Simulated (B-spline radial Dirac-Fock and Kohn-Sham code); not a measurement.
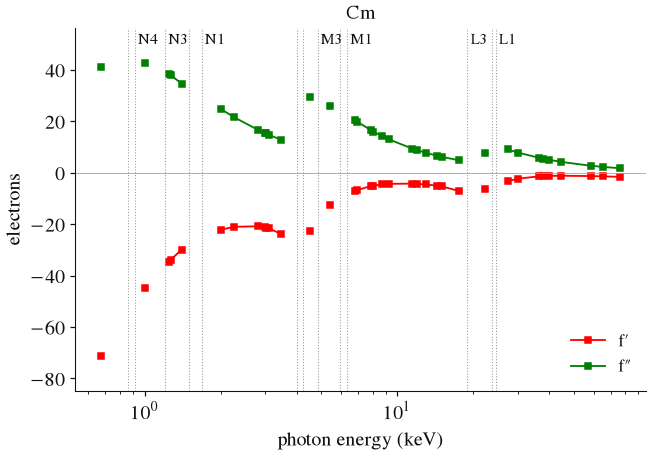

Anomalous X-ray scattering factors f′ and f″ against photon energy at the marked points (none within 2.5 % of an edge; lines break at edges), with edges marked. It refers to neutral Cm. Method: a dispersion relation over the photoeffect in a Dirac–Hartree–Slater potential, tabulated edges, no fine structure (computed with a B-spline radial code).

What are f′ and f″ at Mo Kα?

f′ = −7.06 and f″ = 4.86 electrons at 17.48 keV.
